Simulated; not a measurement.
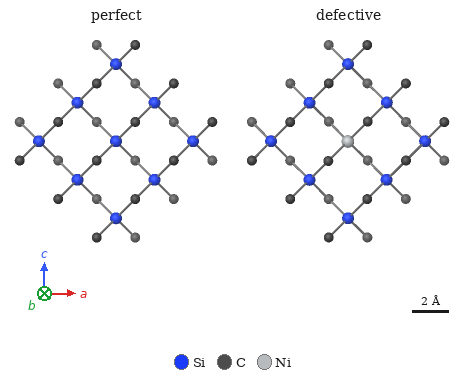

Left: perfect SiC. Right: the same region with one point defect, after relaxing the atoms in a supercell of 64 sites. Style: ball-and-stick. Shown: the atoms within 6.0 Å of one point, in a slice 3.4 Å thick across the line of sight, along the b axis.

These are results of an electronic-structure code, DFT, PBEsol, PAW, plane waves, not measurements. (plane-wave cutoff 420 eV; k-point mesh 1 × 1 × 1; mesh shifted by (0.25, 0.25, 0.25); collinear spin) Fermi-Dirac smearing of 0.01 eV. A uniform background neutralises the charged cell. The axes drawn are those of the host's conventional cell.

> What kind of defect was made?

A silicon atom is replaced by nickel.

The charge state of the cell is +1.

> How does the lattice respond?

In the host the Si atom has 4 C at 1.89 Å; the Ni atom ends with 4 C at 1.92 Å. Of the host's atoms, a carbon atom moves furthest from its site, by 0.05 Å. The cell's net moment is 1.00 μB.

Limits of the set-up: the cell is charged, on a uniform background, and energies carry no finite-size correction.

The PBEsol relaxation behind this (64 atoms in its input) needed 63 s of wall time on 7 threads of Arm Neoverse V2. Launch command: `dft run in.yaml --threads 7 --pin off --max-ram 26600MiB --runs-dir r --events-out ev --progress --plain`. The machine was shared, so the time is rough. The program was a development build.
